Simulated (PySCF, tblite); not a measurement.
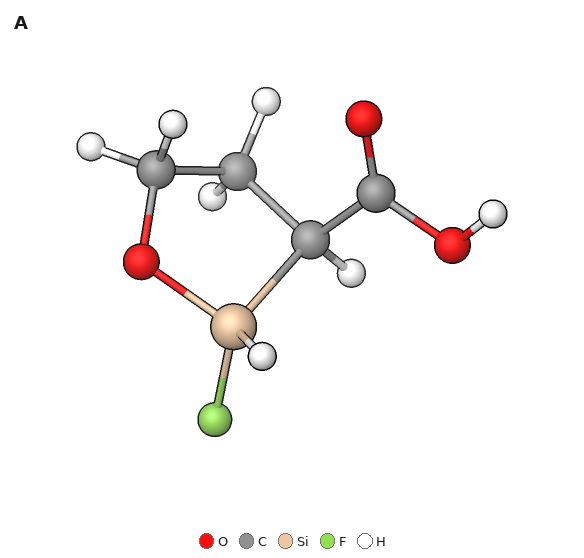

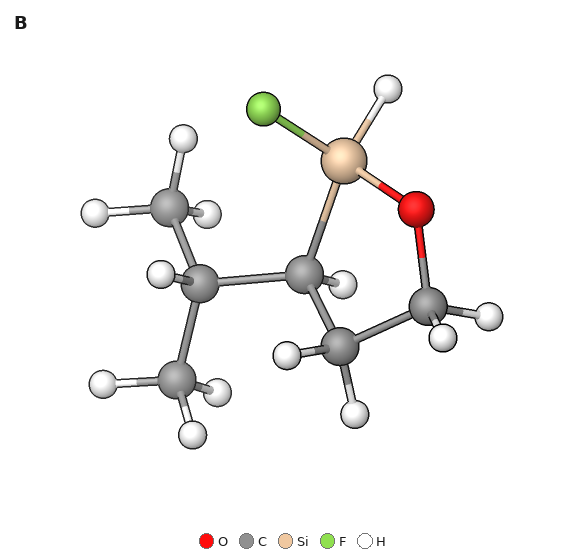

Two related species, optimised with GFN2-xTB; properties computed with PySCF 2.14.0. Both: charge 0, singlet.

What are A and B?

Answer. A is C4H7FO3Si (O=C(O)[C@@H]1CCO[Si@H]1F), B is C6H13FOSi (CC(C)[C@@H]1CCO[Si@@H]1F).

Compare them. With PBE0/pcSseg-1: dipole moment (D), HOMO–LUMO gap (eV), HOMO energy (Kohn–Sham orbital) (eV), shielding of Si (ppm), Hirshfeld charge of Si (e), IAO charge of Si (e). With GFN2-xTB: mean Si–C length (Å), mean Si–F length (Å), mean Si–H length (Å), mean Si–O length (Å).

```csv
quantity,A,B
dipole moment (D),1.68,2.78
HOMO–LUMO gap (eV),8.16,9.18
HOMO energy (Kohn–Sham orbital) (eV),−8.23,−8.18
shielding of Si (ppm),350.3,347.0
Hirshfeld charge of Si (e),0.50,0.48
IAO charge of Si (e),1.41,1.36
mean Si–C length (Å),1.920,1.908
mean Si–F length (Å),1.608,1.611
mean Si–H length (Å),1.442,1.446
mean Si–O length (Å),1.615,1.624
```

Each is one conformer, and GFN2-xTB frequency runs at these geometries show minima.

The geometry is semi-empirical. Around Si such bond lengths and angles can be off by a tenth of an ångström or more and by several degrees, and values that hang on the shape move with them.

Wall time of the runs with 16 to 22 atoms in the input: PBE0/pcSseg-1 NMR shielding in PySCF (2 runs), 51 to 78 s each. They ran on one thread of Arm Neoverse V1. Each time covers all that its run computed. The hosts were shared with other jobs.
